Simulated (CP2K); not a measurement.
# C2H4 (ethylene) at PBE/def2-TZVP

What is the energy change on altering one bond length of C2H4 (ethylene) at PBE/def2-TZVP? 

The calculation is run with CP2K 2026.2.

2 further runs of the same task are left out: 2 set aside as unsound or not needed.

## 1. The structure to begin with

The species is C2H4 (6 atoms), meant as a singlet with charge 0. As SMILES, `C=C`. The shape is that of a PBE0-D4/def2-TZVP optimisation.

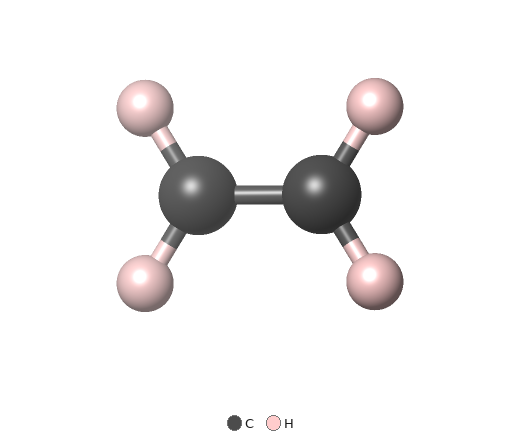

The structure, seen from a chosen angle (carbon dark grey, hydrogen pink).

## 2. A single-point energy at PBE/def2-TZVP

molecule.xyz

```xyz
6

C     -0.087440    -0.639940    -0.142820
C      0.087490     0.639940     0.142810
H      0.031980    -1.412740     0.608940
H     -0.357440    -0.969100    -1.140500
H     -0.032090     1.412740    -0.608910
H      0.357510     0.969090     1.140480
```

qs.inp

```
&GLOBAL
 PROJECT qs
 RUN_TYPE ENERGY
 PRINT_LEVEL MEDIUM
&END

&FORCE_EVAL
 METHOD QUICKSTEP
 &DFT
  BASIS_SET_FILE_NAME ./def2_tzvp.basis
  POTENTIAL_FILE_NAME POTENTIAL
  &QS
   METHOD GAPW
   EPS_DEFAULT 1.0E-10
  &END
  &MGRID
   CUTOFF 280
   REL_CUTOFF 50
   NGRIDS 4
  &END
  &POISSON
   PERIODIC NONE
   POISSON_SOLVER MULTIPOLE
  &END
  ! self-consistent field
  &SCF
   SCF_GUESS ATOMIC
   EPS_SCF 1.0E-07
   MAX_SCF 150
   ADDED_MOS 5
   &DIAGONALIZATION
    ALGORITHM STANDARD
   &END
   &MIXING
    METHOD DIRECT_P_MIXING
    ALPHA 0.4
   &END
  &END
  ! functional
  &XC
   &XC_FUNCTIONAL
    &GGA_X_PBE
    &END
    &GGA_C_PBE
    &END
   &END
  &END
  &PRINT
   &MOMENTS
    PERIODIC F
    REFERENCE COM
    MAX_MOMENT 1
   &END
   &MO ON
    ENERGIES T
    OCCUPATION_NUMBERS T
    NDIGITS 6
    &EACH
     QS_SCF 0
    &END
    ADD_LAST NUMERIC
   &END
   &LOWDIN ON
   &END
   &HIRSHFELD OFF
   &END
  &END
 &END
 &SUBSYS
  ! vacuum box
  &CELL
   ABC 7.7 9.8 9.3
   PERIODIC NONE
  &END
  &TOPOLOGY
   COORD_FILE_NAME molecule.xyz
   COORD_FILE_FORMAT XYZ
   &CENTER_COORDINATES
   &END
  &END
  &KIND C
   BASIS_SET def2-TZVP
   POTENTIAL ALL
   LEBEDEV_GRID 194
   RADIAL_GRID 100
  &END
  &KIND H
   BASIS_SET def2-TZVP
   POTENTIAL ALL
   LEBEDEV_GRID 194
   RADIAL_GRID 100
  &END
 &END
&END
```

The run is started by

```console
$ OMP_NUM_THREADS=1 cp2k.psmp -i qs.inp -o qs.out
```

The program printed:

```text
CP2K| version string:                                       CP2K version 2026.2
[...]
 GLOBAL| Method name                                                        CP2K
[...]
 GLOBAL| Run type                                                         ENERGY
[...]
 DFT| Spin restricted Kohn-Sham (RKS) calculation                            RKS
 DFT| Multiplicity                                                             1
[...]
 DFT| Charge                                                                   0
[...]
 FUNCTIONAL| GGA_X_PBE:
[...]
 FUNCTIONAL| GGA_C_PBE:
[...]
 QS| Method:                                                                GAPW
[...]
 QS| Density cutoff [a.u.]:                                                140.0
[...]
 QS| Relative density cutoff [a.u.]:                                        25.0
[...]
                             - Atoms:                                          6
[...]
                             - Spherical basis functions:                     86
[...]
 Number of electrons:                                                         16
[...]
     1 P_Mix/Diag. 0.40E+00    0.7     0.30187222       -78.6011507899 -7.86E+01
[...]
    13 DIIS/Diag.  0.20E-06    0.7     0.00000004       -78.5001560526 -2.84E-13
  *** SCF run converged in    13 steps ***
[...]
  Overlap energy of the core charge distribution:               0.00000981691834
  Self energy of the core charge distribution:                -63.86738907357999
  Core Hamiltonian energy:                                    -12.61151926168637
  Hartree energy:                                              25.78858364118930
  Exchange-correlation energy:                                 -5.01710032821095
[...]
                     Mulliken Population Analysis
 #  Atom  Element  Kind  Atomic population                           Net charge
       1     C        1          6.231974                             -0.231974
       2     C        1          6.231976                             -0.231976
       3     H        2          0.884041                              0.115959
       4     H        2          0.883984                              0.116016
       5     H        2          0.884041                              0.115959
       6     H        2          0.883984                              0.116016
 # Total charge                             16.000000                 -0.000000
[...]
  Dipole moment [Debye]
    X= -0.9946291E-04 Y=  0.1046026E-04 Z=  0.2345314E-04  Total=      0.0001027
 ENERGY| Total FORCE_EVAL ( QS ) energy [hartree]            -78.500156052572251
[...]
```

Wall time 11 s (1 thread of Arm Neoverse V1, shared host); peak memory 0.42 GiB.

## 3. The distorted shape at the same level

molecule.xyz

```xyz
6

C     -0.051569    -0.871761     0.082677
C      0.123361     0.408119     0.368307
H      0.067851    -1.644561     0.834437
H     -0.321569    -1.200921    -0.915003
H     -0.032090     1.412740    -0.608910
H      0.393381     0.737269     1.365977
```

run.inp

```
&GLOBAL
  PROJECT_NAME run
  RUN_TYPE ENERGY
  PRINT_LEVEL MEDIUM
&END GLOBAL

&FORCE_EVAL
  METHOD QUICKSTEP
  &DFT
    BASIS_SET_FILE_NAME ./def2_tzvp.basis
    POTENTIAL_FILE_NAME POTENTIAL
    &QS
      METHOD GAPW
      EPS_DEFAULT 1.0E-10
    &END QS
    &MGRID
      CUTOFF 280
      REL_CUTOFF 50
      NGRIDS 4
    &END MGRID
    &POISSON
      PERIODIC NONE
      POISSON_SOLVER MULTIPOLE
    &END POISSON
    &SCF
      SCF_GUESS ATOMIC
      EPS_SCF 1.0E-07
      MAX_SCF 100
      ADDED_MOS 5
      &DIAGONALIZATION
        ALGORITHM STANDARD
      &END DIAGONALIZATION
      &MIXING
        METHOD PULAY_MIXING
        ALPHA 0.4
        NBUFFER 4
      &END MIXING
    &END SCF
    &XC
      &XC_FUNCTIONAL
        &GGA_X_PBE
        &END GGA_X_PBE
        &GGA_C_PBE
        &END GGA_C_PBE
      &END XC_FUNCTIONAL
    &END XC
    &PRINT
      &MOMENTS
        PERIODIC F
        REFERENCE COM
        MAX_MOMENT 1
      &END MOMENTS
      &MO ON
        ENERGIES T
        OCCUPATION_NUMBERS T
        NDIGITS 6
        &EACH
          QS_SCF 0
        &END EACH
        ADD_LAST NUMERIC
      &END MO
      &LOWDIN ON
      &END LOWDIN
      &HIRSHFELD OFF
      &END HIRSHFELD
    &END PRINT
  &END DFT
  &SUBSYS
    &CELL
      ABC 7.7 10.1 9.3
      PERIODIC NONE
    &END CELL
    &TOPOLOGY
      COORD_FILE_NAME molecule.xyz
      COORD_FILE_FORMAT XYZ
      &CENTER_COORDINATES
      &END CENTER_COORDINATES
    &END TOPOLOGY
    &KIND C
      BASIS_SET def2-TZVP
      POTENTIAL ALL
      LEBEDEV_GRID 194
      RADIAL_GRID 100
    &END KIND
    &KIND H
      BASIS_SET def2-TZVP
      POTENTIAL ALL
      LEBEDEV_GRID 194
      RADIAL_GRID 100
    &END KIND
  &END SUBSYS
&END FORCE_EVAL
```

The run is started by

```console
$ OMP_NUM_THREADS=1 cp2k.psmp run.inp > run.out
```

The program printed:

```text
CP2K| version string:                                       CP2K version 2026.2
[...]
 GLOBAL| Method name                                                        CP2K
[...]
 GLOBAL| Run type                                                         ENERGY
[...]
 DFT| Spin restricted Kohn-Sham (RKS) calculation                            RKS
 DFT| Multiplicity                                                             1
[...]
 DFT| Charge                                                                   0
[...]
 FUNCTIONAL| GGA_X_PBE:
[...]
 FUNCTIONAL| GGA_C_PBE:
[...]
 QS| Method:                                                                GAPW
[...]
 QS| Density cutoff [a.u.]:                                                140.0
[...]
 QS| Relative density cutoff [a.u.]:                                        25.0
[...]
                             - Atoms:                                          6
[...]
                             - Spherical basis functions:                     86
[...]
 Number of electrons:                                                         16
[...]
     1 NoMix/Diag. 0.40E+00    0.8     0.29729533       -78.5183701245 -7.85E+01
[...]
    22 Pulay/Diag. 0.40E+00    0.9     0.00000008       -78.4648370834  2.10E-07
  *** SCF run converged in    22 steps ***
[...]
  Overlap energy of the core charge distribution:               0.00000881112164
  Self energy of the core charge distribution:                -63.86738907357999
  Core Hamiltonian energy:                                    -12.84562112085138
  Hartree energy:                                              25.99030687444560
  Exchange-correlation energy:                                 -4.92807949219186
[...]
                     Mulliken Population Analysis
 #  Atom  Element  Kind  Atomic population                           Net charge
       1     C        1          6.237778                             -0.237778
       2     C        1          6.222431                             -0.222431
       3     H        2          0.880122                              0.119878
       4     H        2          0.878049                              0.121951
       5     H        2          0.906157                              0.093843
       6     H        2          0.875463                              0.124537
 # Total charge                             16.000000                  0.000000
[...]
  Dipole moment [Debye]
    X=  0.1407402E-01 Y= -0.2205805E+00 Z=  0.1317064E+00  Total=      0.2572944
 ENERGY| Total FORCE_EVAL ( QS ) energy [hartree]            -78.464837083408398
[...]
```

Wall time 20 s (1 thread of Arm Neoverse V1, shared host); peak memory 0.57 GiB.

## 4. What came out

Level: PBE/def2-TZVP.

```
                                                         quantity         value
                                        first shape: total energy  -78.50016 Eh
                                       first shape: dipole moment        0.00 D
                                         first shape: HOMO energy      -6.74 eV
                                         first shape: LUMO energy      -0.91 eV
                                       first shape: HOMO–LUMO gap       5.83 eV
                                    distorted shape: total energy  -78.46484 Eh
                                   distorted shape: dipole moment        0.26 D
                                     distorted shape: HOMO energy      -6.81 eV
                                     distorted shape: LUMO energy      -0.93 eV
                                   distorted shape: HOMO–LUMO gap       5.88 eV
energy change with the C2–H5 bond stretched from 1.085 to 1.410 Å      0.961 eV
```

What this shows: With the C2–H5 bond stretched from 1.085 to 1.410 Å the energy rises by 0.96 eV (92.7 kJ/mol). The first shape isn't relaxed at this level, so the change isn't measured from a minimum.
